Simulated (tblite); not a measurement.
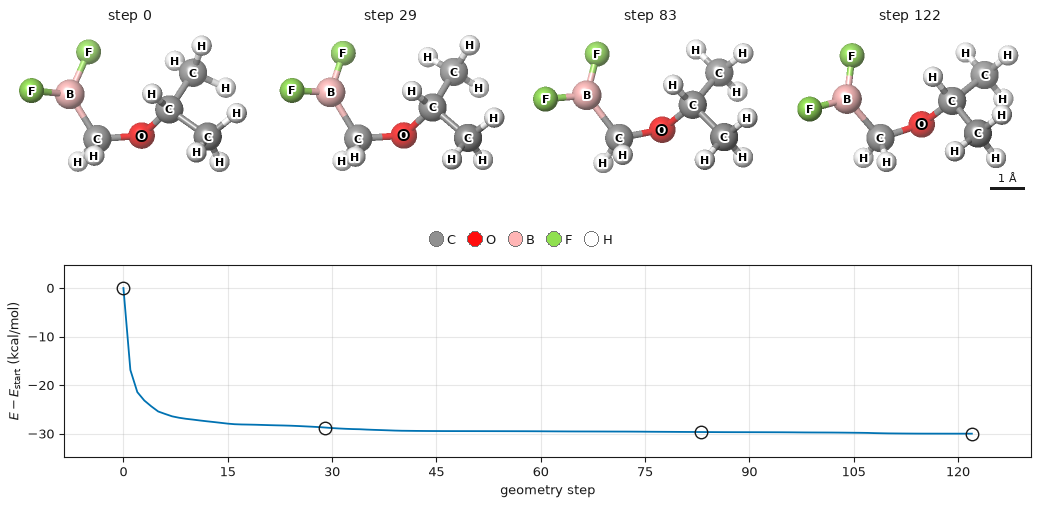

Frames of a relaxation of C4H9BF2O, marked on the history of the run. Style: ball-and-stick. Shown at a tilt.

All numbers below come from GFN2-xTB geometry optimisation, gas phase (tblite 0.8.0). 

**What happens along the run?**

Over 122 geometry steps the energy falls by 30.0 kcal/mol. The atom that moves furthest after the best rigid fit is an H atom (0.92 Å). Largest moves by element: H 0.92 Å, F 0.83 Å, B 0.43 Å, C 0.42 Å, O 0.39 Å. Among the contacts that change: B–F 1.475 → 1.319 Å, B–F 1.458 → 1.313 Å, C–H 1.137 → 1.086 Å, C–O 1.374 → 1.423 Å. Bond angles that change, for instance: C–C–C 104.0° → 110.9°, O–C–H 111.2° → 104.5°, C–C–H 115.3° → 109.8°. Among other motions, groups turn about C–O by about 40°, C–C by about 30°, C–C by about 20°. The run took 0.54 s on 1 thread of Arm Neoverse V2 (shared host). From step 0 to 29: an H atom moves most (0.36 Å), energy −28.7 kcal/mol. From step 29 to 83: an H atom moves most (0.46 Å), energy −0.93 kcal/mol. From step 83 to 122: an F atom moves most (0.51 Å), energy −0.34 kcal/mol.
